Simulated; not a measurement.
# Co: molecular dynamics (part 1 of 4)

Co (slab, 13 atoms in the cell), computed with DFT PBE, scalar-relativistic, plane waves, PAW, spin-polarised.

The input holds or restrains some coordinates. It belongs to a series of runs on one base structure; here: dynamics from the last frame of the run before. Figures and captions count atoms from 1; the log counts them from 0 in places.

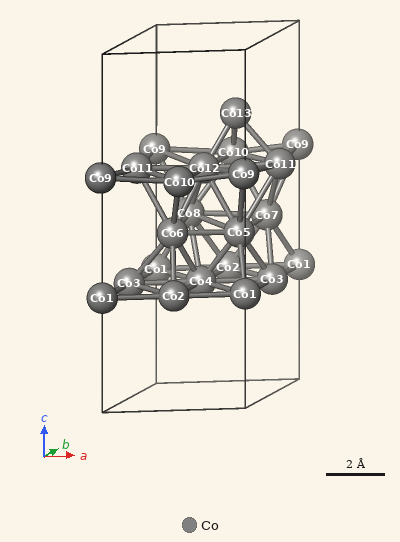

*The starting structure (ball-and-stick view of the cell of the calculation, with the vacuum cut short, seen slightly off an axis; atoms are numbered from 1 in the order of the input). An atom can appear more than once, as a periodic image.*

Near neighbours in the periodic cell (some may lie outside the picture): Co has 9 Co at 2.28 to 2.78 Å; Co has 12 Co at 2.31 to 2.79 Å; Co has 10 Co at 2.23 to 2.79 Å; Co has 3 Co at 2.23 to 2.34 Å.

### Input file
```yaml
crystal:
  lattice:
    - [5.02, 0.0, 0.0]
    - [2.51, 4.347448, 0.0]
    - [0.0, 0.0, 17.07122]
  atoms:
    - { symbol: Co, position: [0.0, 0.0, 0.0585781], spin: 1.8 }
    - { symbol: Co, position: [0.5, 0.0, 0.0585781], spin: 1.8 }
    - { symbol: Co, position: [0.0, 0.5, 0.0585781], spin: 1.8 }
    - { symbol: Co, position: [0.5, 0.5, 0.0585781], spin: 1.8 }
    - { symbol: Co, position: [-0.17979843, 0.36077167, 0.16731767], spin: 1.8 }
    - { symbol: Co, position: [0.36688468, 0.32804839, 0.17088903], spin: 1.8 }
    - { symbol: Co, position: [-0.16081099, 0.82487075, 0.17420538], spin: 1.8 }
    - { symbol: Co, position: [0.2816697, 0.85822322, 0.18182869], spin: 1.8 }
    - { symbol: Co, position: [-0.02557779, 0.03606203, 0.30743598], spin: 1.8 }
    - { symbol: Co, position: [0.52242175, 0.03523191, 0.29501077], spin: 1.8 }
    - { symbol: Co, position: [0.04158331, 0.52618248, 0.29750555], spin: 1.8 }
    - { symbol: Co, position: [0.50252166, 0.54796289, 0.2923787], spin: 1.8 }
    - { symbol: Co, position: [0.67369749, 0.68264575, 0.39685754], spin: 1.0 }
magnetization:
  spin_polarized: true
basis:
  ecutwfc: 420.0
kpoints:
  mp_grid: { grid: [3, 3, 1] }
hamiltonian:
  xc: pbe
scf:
  occupations: { method: fermi_dirac, width: 0.15 }
  lower_state_search: "off"
md:
  timestep: 3
  n_steps: 110
  ensemble: nve
  temperature: 1050.0
  initial_velocities: maxwell_boltzmann
  seed: 891050
  constraints: [{ sites: [0, 1, 2, 3] }]
```

Hardware: 4 threads of Intel Xeon @ 2.50GHz (Skylake/Cascade Lake), 16 GiB of memory available, shared host.

Run as:
```bash
dft run input.yaml --threads 4 --pin off --max-ram 10240MiB --backend cpu --events-out ev --progress --plain --runs-dir out
```

### What the program printed
```
Warning: md: disabling space-group detection — thermal motion breaks the input geometry's symmetry, so no spatial operation reduces the k-mesh or symmetrises the density; time reversal is kept, so that k and −k are solved as one point where they differ and the mesh holds both, and exact exchange and, on two spinor components, a DFT+U term hold to it where the run has them: on two components no moment then forms, and a state that bears one, which a typed moment (crystal.atoms[].spin; refused beside efield: under a hybrid functional) reaches, can lie lower, under hf by electronvolts; crystal.symmetry.detect: false (a key that needs symmetry detection or time reversal refuses this as the deck is read) with time_reversal: false beside it drops time reversal too
band count auto-derived: 150 (N_el = 221.0; filled up to band 111; 147 by the electrons, moments and atoms)
Engine: dft, x86_64-unknown-linux-gnu
Pseudopotentials: kind: paw
Pseudopotential: Co, paw, valence charge 17, recommended cutoff 420 eV (normal), Co.paw
Functional definition: PBE
  parameter kappa = 0.804
  parameter beta = 0.06672455060314922
  exchange = pbe_x(kappa = kappa, mu = beta*pi^2/3)
  correlation = pbe_c(beta = beta)
Crystal: 13 atoms, lattice volume = 372.566 Å³
Basis set: ecut = 420 eV, 7323 PW (Γ), exchange–correlation on 72×72×240 points (8 copies of the dense FFT grid, shifted against one another)
Bands: 150, of which v1, the nominal top of the filled ones, is band 111 counted from 1 (110 counted from 0)
Symmetry: 1 space group operations
k-points: 5 of 9 (time reversal used)
Non-local potential: Co, projectors of the file, l = 0: 3, l = 1: 2, l = 2: 3, l = 3: 1
PAW form: soft (Blöchl's): semilocal exchange-correlation on the pseudo side does not see the compensation charge
PAW one-centre angular grid: Co, 590 points (default); XC on 64 Gauss nodes
Initial density: superposition of atomic densities (neutral atoms: chi_scale 0, normalization atom)
Starting moments: Σ|m| = 22.6 μB on 13 of 13 sites
Initial wavefunctions: pseudopotential atomic-orbital guess
Functional: x = pbe(κ = 0.804, μ = 0.2195149727645171), c = pbe(β = 0.06672455060314922)
SCF iter   1: F=—  HF=-66637.287025 eV  |F-HF|=—  |Δ(HF+E_count)|=         —  Δρ=7.20e-2 (↑3.16e-2 ↓7.20e-2)  dr2=7.06e1  dr2_m=6.70e0  M=21.062 μB ∫|m|=21.526 μB  β_m=0.30  ethr=3.10e-3  ⟨swp⟩=8.1  Hψ=7150  notcnv=0  defer=112
preconditioner: auto → LDOS  [metal: Δε(μ)=0.047 eV  Ē_g=7.890 eV  σ=0.150 eV  W_gap=0.08  n_scr=78 (ndim 8)  ℏωp=20.8 eV  f_vac=0.518  D(μ)=15.87/eV (n_scr^D=134)]
spin=Collinear: LDOS preconditioning applied to the charge; magnetization (m = ρ↑ − ρ↓) channel mixes plain (no charge-response kernel on spin).
SCF iter   2: F=—  HF=-66633.428288 eV  |F-HF|=—  |Δ(HF+E_count)|=    3.86e0  Δρ=5.67e-2 (↑2.54e-2 ↓5.67e-2)  dr2=2.85e1  dr2_m=4.13e0  M=21.927 μB ∫|m|=22.602 μB  β_m=0.30  ethr=3.10e-3  ⟨swp⟩=2.9  Hψ=2283  notcnv=0  defer=164
SCF iter   3: F=—  HF=-66632.389525 eV  |F-HF|=—  |Δ(HF+E_count)|=    1.04e0  Δρ=2.70e-2 (↑1.97e-2 ↓2.70e-2)  dr2=2.02e0  dr2_m=1.67e0  M=22.694 μB ∫|m|=23.513 μB  β_m=1.00  ethr=3.10e-3  ⟨swp⟩=5.4  Hψ=3288  notcnv=0  defer=154
SCF iter   4: F=—  HF=-66632.400244 eV  |F-HF|=—  |Δ(HF+E_count)|=   1.07e-2  Δρ=1.02e-2 (↑7.38e-3 ↓1.02e-2)  dr2=2.28e0  dr2_m=9.61e-2  M=22.740 μB ∫|m|=24.122 μB  β_m=1.00  ethr=9.14e-4  ⟨swp⟩=3.2  Hψ=2336  notcnv=0  defer=149
SCF iter   5: F=—  HF=-66632.628192 eV  |F-HF|=—  |Δ(HF+E_count)|=   2.28e-1  Δρ=8.36e-3 (↑6.28e-3 ↓8.36e-3)  dr2=2.26e-1  dr2_m=1.59e-1  M=22.867 μB ∫|m|=24.429 μB  β_m=0.30  ethr=9.14e-4  ⟨swp⟩=2.4  Hψ=1580  notcnv=0  defer=147
SCF iter   6: F=—  HF=-66632.832106 eV  |F-HF|=—  |Δ(HF+E_count)|=   2.04e-1  Δρ=4.96e-3 (↑4.96e-3 ↓4.21e-3)  dr2=9.43e-2  dr2_m=6.13e-2  M=22.909 μB ∫|m|=24.553 μB  β_m=0.30  ethr=1.02e-4  ⟨swp⟩=2.0  Hψ=2038  notcnv=0  defer=147
SCF iter   7: F=—  HF=-66632.950418 eV  |F-HF|=—  |Δ(HF+E_count)|=   1.18e-1  Δρ=4.29e-3 (↑4.20e-3 ↓4.29e-3)  dr2=1.71e-1  dr2_m=4.33e-2  M=22.939 μB ∫|m|=24.645 μB  β_m=0.30  ethr=4.27e-5  ⟨swp⟩=2.0  Hψ=2355  notcnv=0  defer=147
Mixer restart at iter 7: flushing history
spin-set hold released at iteration 7 (site moments contracting): the magnetisation degrees of freedom join the quasi-Newton model from the next iteration; the mixer history was flushed
SCF iter   8: F=—  HF=-66633.000478 eV  |F-HF|=—  |Δ(HF+E_count)|=   5.01e-2  Δρ=4.27e-3 (↑3.64e-3 ↓4.27e-3)  dr2=1.33e-1  dr2_m=3.58e-2  M=22.970 μB ∫|m|=24.722 μB  β_m=0.63  ethr=4.27e-5  ⟨swp⟩=1.0  Hψ=1353  notcnv=0  defer=147
SCF iter   9: F=—  HF=-66633.056911 eV  |F-HF|=—  |Δ(HF+E_count)|=   5.64e-2  Δρ=2.85e-3 (↑1.67e-3 ↓2.85e-3)  dr2=4.13e-2  dr2_m=9.17e-3  M=23.039 μB ∫|m|=24.961 μB  β_m=0.75  ethr=4.27e-5  ⟨swp⟩=2.0  Hψ=2677  notcnv=0  defer=147
SCF iter  10: F=—  HF=-66633.068048 eV  |F-HF|=—  |Δ(HF+E_count)|=   1.11e-2  Δρ=2.44e-3 (↑2.44e-3 ↓2.04e-3)  dr2=4.09e-2  dr2_m=5.11e-3  M=23.045 μB ∫|m|=24.987 μB  β_m=0.66  ethr=1.87e-5  ⟨swp⟩=2.4  Hψ=2516  notcnv=0  defer=147
SCF iter  11: F=—  HF=-66633.065053 eV  |F-HF|=—  |Δ(HF+E_count)|=   3.00e-3  Δρ=2.15e-3 (↑9.52e-4 ↓2.15e-3)  dr2=2.03e-2  dr2_m=4.52e-3  M=23.045 μB ∫|m|=24.994 μB  β_m=0.77  ethr=1.85e-5  ⟨swp⟩=2.5  Hψ=2406  notcnv=0  defer=135
SCF iter  12: F=—  HF=-66633.066428 eV  |F-HF|=—  |Δ(HF+E_count)|=   1.37e-3  Δρ=2.02e-3 (↑8.96e-4 ↓2.02e-3)  dr2=2.15e-2  dr2_m=2.47e-3  M=23.040 μB ∫|m|=24.987 μB  β_m=0.73  ethr=9.19e-6  ⟨swp⟩=2.2  Hψ=2262  notcnv=0  defer=134
SCF iter  13: F=—  HF=-66633.065148 eV  |F-HF|=—  |Δ(HF+E_count)|=   1.28e-3  Δρ=7.44e-4 (↑3.89e-4 ↓7.44e-4)  dr2=3.07e-3  dr2_m=2.39e-4  M=23.047 μB ∫|m|=25.007 μB  β_m=0.66  ethr=9.19e-6  ⟨swp⟩=2.1  Hψ=2015  notcnv=0  defer=134
SCF iter  14: F=—  HF=-66633.065060 eV  |F-HF|=—  |Δ(HF+E_count)|=   8.82e-5  Δρ=3.76e-4 (↑1.76e-4 ↓3.76e-4)  dr2=5.42e-4  dr2_m=1.40e-4  M=23.049 μB ∫|m|=25.012 μB  β_m=0.64  ethr=1.39e-6  ⟨swp⟩=2.0  Hψ=1941  notcnv=0  defer=134
SCF iter  15: F=—  HF=-66633.065094 eV  |F-HF|=—  |Δ(HF+E_count)|=   3.44e-5  Δρ=1.18e-4 (↑7.77e-5 ↓1.18e-4)  dr2=7.28e-5  dr2_m=1.18e-5  M=23.049 μB ∫|m|=25.016 μB  β_m=0.61  ethr=2.45e-7  ⟨swp⟩=2.2  Hψ=1964  notcnv=0  defer=134
SCF iter  16: F=—  HF=-66633.064782 eV  |F-HF|=—  |Δ(HF+E_count)|=   3.12e-4  Δρ=1.09e-4 (↑6.90e-5 ↓1.09e-4)  dr2=5.83e-5  dr2_m=6.03e-6  M=23.049 μB ∫|m|=25.018 μB  β_m=0.50  ethr=3.30e-8  ⟨swp⟩=3.5  Hψ=3287  notcnv=0  defer=134
SCF iter  17: F=—  HF=-66633.064781 eV  |F-HF|=—  |Δ(HF+E_count)|=   1.30e-6  Δρ=5.70e-5 (↑3.13e-5 ↓5.70e-5)  dr2=1.55e-5  dr2_m=2.67e-6  M=23.049 μB ∫|m|=25.019 μB  β_m=0.75  ethr=2.64e-8  ⟨swp⟩=2.2  Hψ=1915  notcnv=0  defer=134
SCF iter  18: F=—  HF=-66633.064784 eV  |F-HF|=—  |Δ(HF+E_count)|=   2.90e-6  Δρ=5.34e-5 (↑2.03e-5 ↓5.34e-5)  dr2=1.36e-5  dr2_m=1.92e-6  M=23.049 μB ∫|m|=25.019 μB  β_m=0.64  ethr=7.02e-9  ⟨swp⟩=2.0  Hψ=1944  notcnv=0  defer=134
SCF iter  19: F=—  HF=-66633.064783 eV  |F-HF|=—  |Δ(HF+E_count)|=   5.96e-7  Δρ=3.21e-5 (↑1.03e-5 ↓3.21e-5)  dr2=4.56e-6  dr2_m=7.31e-7  M=23.049 μB ∫|m|=25.019 μB  β_m=0.67  ethr=6.14e-9  ⟨swp⟩=2.5  Hψ=1967  notcnv=0  defer=134
SCF iter  20: F=—  HF=-66633.064784 eV  |F-HF|=—  |Δ(HF+E_count)|=   3.98e-7  Δρ=1.36e-5 (↑6.75e-6 ↓1.36e-5)  dr2=9.43e-7  dr2_m=2.18e-7  M=23.049 μB ∫|m|=25.019 μB  β_m=0.84  ethr=2.06e-9  ⟨swp⟩=2.5  Hψ=1977  notcnv=0  defer=134
SCF iter  21: F=—  HF=-66633.064784 eV  |F-HF|=—  |Δ(HF+E_count)|=   8.19e-8  Δρ=7.97e-6 (↑6.03e-6 ↓7.97e-6)  dr2=4.34e-7  dr2_m=2.95e-8  M=23.049 μB ∫|m|=25.019 μB  β_m=0.72  ethr=4.27e-10  ⟨swp⟩=2.1  Hψ=2162  notcnv=0  defer=134
SCF iter  22: F=—  HF=-66633.064784 eV  |F-HF|=—  |Δ(HF+E_count)|=   2.08e-8  Δρ=3.57e-6 (↑3.46e-6 ↓3.57e-6)  dr2=1.16e-7  dr2_m=7.13e-9  M=23.049 μB ∫|m|=25.019 μB  β_m=0.65  ethr=1.97e-10  ⟨swp⟩=2.5  Hψ=2541  notcnv=0  defer=134
SCF iter  23: F=-66633.064784 eV  HF=-66633.064784 eV  |F-HF|=2.65e-8  |Δ(HF+E_count)|=   9.66e-9  Δρ=3.09e-6 (↑1.90e-6 ↓3.09e-6)  dr2=2.49e-8  dr2_m=1.54e-8  M=23.049 μB ∫|m|=25.019 μB  ethr=4.52e-11  ⟨swp⟩=3.7  Hψ=4138  notcnv=0
SCF 1 converged in 23 iterations: F = -66633.064784 eV  dr2 = 2.49e-8
  greatest PAW one-centre occupation: 1.003 electrons in one spin orbital (limit 2), on the Co atom at site 12 (counted from 0), in its partial waves of l = 1
md step     0: t =     0.00 fs  T =  1050.0 K  F+E_penalty+E_count = -66633.06478368 eV  E_kin = 1.221507 eV  conserved = -66631.84327669 eV  (23 SCF iters)
Initial density: handed on by an earlier stage of this run
Starting moments: Σ|m| = 22.6 μB on 13 of 13 sites; this step starts from the density that it was given
Initial wavefunctions: those handed on with the density
iter 1 solved again at ethr=2.94e-5 eV; its pass at ethr=3.10e-3 eV (dr2=6.49e-2 eV) is discarded
SCF iter   1: F=—  HF=-66633.014461 eV  |F-HF|=—  |Δ(HF+E_count)|=         —  Δρ=4.46e-3 (↑2.91e-3 ↓4.46e-3)  dr2=6.41e-2  dr2_m=3.79e-2  M=23.049 μB ∫|m|=25.019 μB  β_m=0.30  ethr=2.94e-5  ⟨swp⟩=2.9  Hψ=5769  notcnv=0
preconditioner: auto → LDOS  [metal: Δε(μ)=0.024 eV  Ē_g=6.931 eV  σ=0.150 eV  W_gap=0.04  n_scr=78 (ndim 8)  ℏωp=20.8 eV  f_vac=0.532  D(μ)=13.12/eV (n_scr^D=84)]
spin=Collinear: LDOS preconditioning applied to the charge; magnetization (m = ρ↑ − ρ↓) channel mixes plain (no charge-response kernel on spin).
[...]
md step     1: t =     3.00 fs  T =  1010.4 K  F+E_penalty+E_count = -66633.01874356 eV  E_kin = 1.175487 eV  conserved = -66631.84325685 eV  (13 SCF iters)
[... from here on the SCF iterations and repeated set-up lines of each step are left out, up to the last step ...]
md step     2: t =     6.00 fs  T =   962.2 K  F+E_penalty+E_count = -66632.96254037 eV  E_kin = 1.119336 eV  conserved = -66631.84320484 eV  (13 SCF iters)
md step     3: t =     9.00 fs  T =   906.3 K  F+E_penalty+E_count = -66632.89744173 eV  E_kin = 1.054336 eV  conserved = -66631.84310588 eV  (13 SCF iters)
md step     4: t =    12.00 fs  T =   844.6 K  F+E_penalty+E_count = -66632.82552591 eV  E_kin = 0.982579 eV  conserved = -66631.84294694 eV  (13 SCF iters)
md step     5: t =    15.00 fs  T =   779.8 K  F+E_penalty+E_count = -66632.74984286 eV  E_kin = 0.907122 eV  conserved = -66631.84272098 eV  (15 SCF iters)
md step     6: t =    18.00 fs  T =   715.2 K  F+E_penalty+E_count = -66632.67445294 eV  E_kin = 0.832017 eV  conserved = -66631.84243602 eV  (14 SCF iters)
md step     7: t =    21.00 fs  T =   655.1 K  F+E_penalty+E_count = -66632.60425152 eV  E_kin = 0.762131 eV  conserved = -66631.84212071 eV  (14 SCF iters)
md step     8: t =    24.00 fs  T =   604.0 K  F+E_penalty+E_count = -66632.54451877 eV  E_kin = 0.702700 eV  conserved = -66631.84181872 eV  (14 SCF iters)
md step     9: t =    27.00 fs  T =   566.2 K  F+E_penalty+E_count = -66632.50021824 eV  E_kin = 0.658634 eV  conserved = -66631.84158411 eV  (14 SCF iters)
md step    10: t =    30.00 fs  T =   544.7 K  F+E_penalty+E_count = -66632.47515944 eV  E_kin = 0.633690 eV  conserved = -66631.84146895 eV  (14 SCF iters)
md step    11: t =    33.00 fs  T =   541.3 K  F+E_penalty+E_count = -66632.47122881 eV  E_kin = 0.629724 eV  conserved = -66631.84150491 eV  (14 SCF iters)
md step    12: t =    36.00 fs  T =   555.5 K  F+E_penalty+E_count = -66632.48792541 eV  E_kin = 0.646234 eV  conserved = -66631.84169176 eV  (14 SCF iters)
md step    13: t =    39.00 fs  T =   584.9 K  F+E_penalty+E_count = -66632.52237671 eV  E_kin = 0.680384 eV  conserved = -66631.84199239 eV  (15 SCF iters)
md step    14: t =    42.00 fs  T =   625.4 K  F+E_penalty+E_count = -66632.56987937 eV  E_kin = 0.727535 eV  conserved = -66631.84234451 eV  (15 SCF iters)
md step    15: t =    45.00 fs  T =   672.3 K  F+E_penalty+E_count = -66632.62484659 eV  E_kin = 0.782169 eV  conserved = -66631.84267768 eV  (14 SCF iters)
md step    16: t =    48.00 fs  T =   721.2 K  F+E_penalty+E_count = -66632.68192334 eV  E_kin = 0.838995 eV  conserved = -66631.84292816 eV  (15 SCF iters)
md step    17: t =    51.00 fs  T =   768.4 K  F+E_penalty+E_count = -66632.73697550 eV  E_kin = 0.893919 eV  conserved = -66631.84305666 eV  (14 SCF iters)
md step    18: t =    54.00 fs  T =   812.0 K  F+E_penalty+E_count = -66632.78770349 eV  E_kin = 0.944643 eV  conserved = -66631.84306031 eV  (13 SCF iters)
md step    19: t =    57.00 fs  T =   851.6 K  F+E_penalty+E_count = -66632.83372628 eV  E_kin = 0.990758 eV  conserved = -66631.84296843 eV  (14 SCF iters)
md step    20: t =    60.00 fs  T =   888.2 K  F+E_penalty+E_count = -66632.87612854 eV  E_kin = 1.033292 eV  conserved = -66631.84283675 eV  (14 SCF iters)
md step    21: t =    63.00 fs  T =   923.1 K  F+E_penalty+E_count = -66632.91661590 eV  E_kin = 1.073882 eV  conserved = -66631.84273428 eV  (14 SCF iters)
md step    22: t =    66.00 fs  T =   957.4 K  F+E_penalty+E_count = -66632.95654248 eV  E_kin = 1.113830 eV  conserved = -66631.84271217 eV  (13 SCF iters)
md step    23: t =    69.00 fs  T =   991.4 K  F+E_penalty+E_count = -66632.99612214 eV  E_kin = 1.153330 eV  conserved = -66631.84279170 eV  (13 SCF iters)
md step    24: t =    72.00 fs  T =  1023.9 K  F+E_penalty+E_count = -66633.03406958 eV  E_kin = 1.191107 eV  conserved = -66631.84296217 eV  (13 SCF iters)
md step    25: t =    75.00 fs  T =  1052.6 K  F+E_penalty+E_count = -66633.06775834 eV  E_kin = 1.224574 eV  conserved = -66631.84318431 eV  (13 SCF iters)
md step    26: t =    78.00 fs  T =  1074.8 K  F+E_penalty+E_count = -66633.09379248 eV  E_kin = 1.250386 eV  conserved = -66631.84340659 eV  (13 SCF iters)
md step    27: t =    81.00 fs  T =  1087.5 K  F+E_penalty+E_count = -66633.10876408 eV  E_kin = 1.265179 eV  conserved = -66631.84358462 eV  (14 SCF iters)
md step    28: t =    84.00 fs  T =  1088.5 K  F+E_penalty+E_count = -66633.10995369 eV  E_kin = 1.266266 eV  conserved = -66631.84368742 eV  (15 SCF iters)
md step    29: t =    87.00 fs  T =  1076.3 K  F+E_penalty+E_count = -66633.09580758 eV  E_kin = 1.252106 eV  conserved = -66631.84370185 eV  (14 SCF iters)
md step    30: t =    90.00 fs  T =  1050.9 K  F+E_penalty+E_count = -66633.06614232 eV  E_kin = 1.222512 eV  conserved = -66631.84363053 eV  (15 SCF iters)
md step    31: t =    93.00 fs  T =  1013.1 K  F+E_penalty+E_count = -66633.02211237 eV  E_kin = 1.178628 eV  conserved = -66631.84348473 eV  (15 SCF iters)
md step    32: t =    96.00 fs  T =   965.1 K  F+E_penalty+E_count = -66632.96602729 eV  E_kin = 1.122745 eV  conserved = -66631.84328237 eV  (15 SCF iters)
```

The PBE dynamics run behind this (13 atoms in its input) took 38 min of wall time on 4 threads of Intel Xeon Platinum 8259CL (Skylake/Cascade Lake). The machine was shared with other jobs. The program was a development build.
